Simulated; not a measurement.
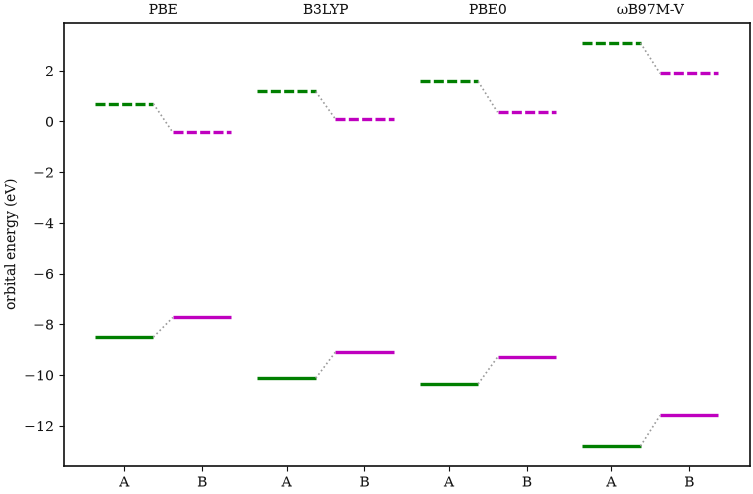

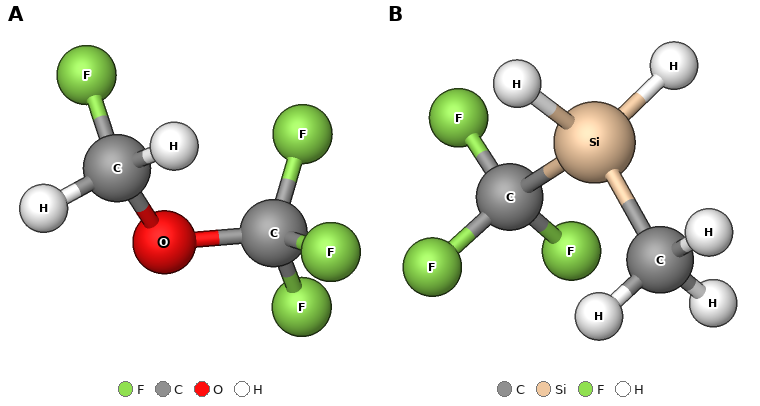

One change: A, C₂H₂F₄O (SMILES FCOC(F)(F)F), becomes B, C₂H₅F₃Si (SMILES C[SiH2]C(F)(F)F). CH₂FO (bound through O) on C is replaced by CH₅Si (bound through Si). HOMO (solid) and LUMO (dashed) computed in def2-TZVPP at PBE0-D4/def2-TZVP geometries, both minima by their frequencies, gas phase. Empty levels above zero depend strongly on the basis.

What does the change do to HOMO and LUMO?

PBE: the HOMO rises by 0.78 eV, the LUMO falls by 1.13 eV, and the separation goes from 9.20 to 7.29 eV. B3LYP: the HOMO rises by 1.03 eV, the LUMO falls by 1.08 eV, and the separation goes from 11.31 to 9.20 eV. PBE0: the HOMO rises by 1.06 eV, the LUMO falls by 1.22 eV, and the separation goes from 11.93 to 9.66 eV. ωB97M-V: the HOMO rises by 1.21 eV, the LUMO falls by 1.20 eV, and the separation goes from 15.90 to 13.49 eV.

Do the functionals agree on the effect?

They agree on the direction for both levels; the HOMO shift lies between 0.78 and 1.21 eV and the LUMO shift between −1.22 and −1.08 eV, while the separations themselves differ by up to 6.7 eV between functionals.

Caveats: one conformer of each flexible molecule.
